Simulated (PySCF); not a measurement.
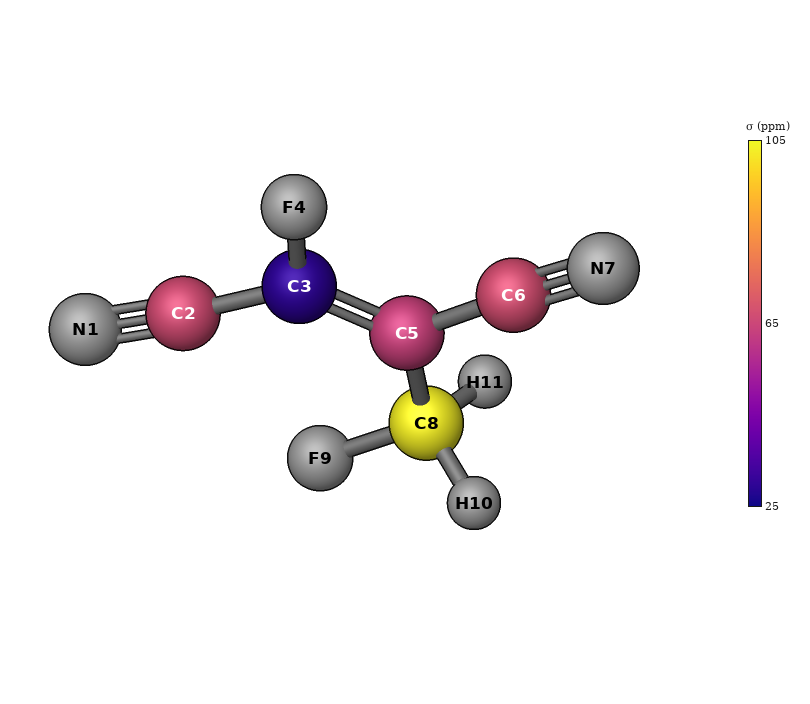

Atoms are coloured by their isotropic NMR shieldings (C only, the others grey). The computed structure is the end point of a PBE0-D3(BJ)/def2-SVP optimisation. No frequency run is at hand to confirm it as a minimum. Method: GIAO ωB97X-D/pcSseg-2 NMR shielding, non-relativistic, gas phase (PySCF 2.14.0).

List the isotropic NMR shieldings of the C atoms.

```json
{"atom": "C2", "σ (ppm)": "66.8"}
{"atom": "C3", "σ (ppm)": "29.6"}
{"atom": "C5", "σ (ppm)": "63.8"}
{"atom": "C6", "σ (ppm)": "67.3"}
{"atom": "C8", "σ (ppm)": "102.8"}
```

The wB97X-D/pcSseg-2 NMR shielding run behind this (11 atoms in its input) needed 77 s of wall time on one thread (processor not recorded).
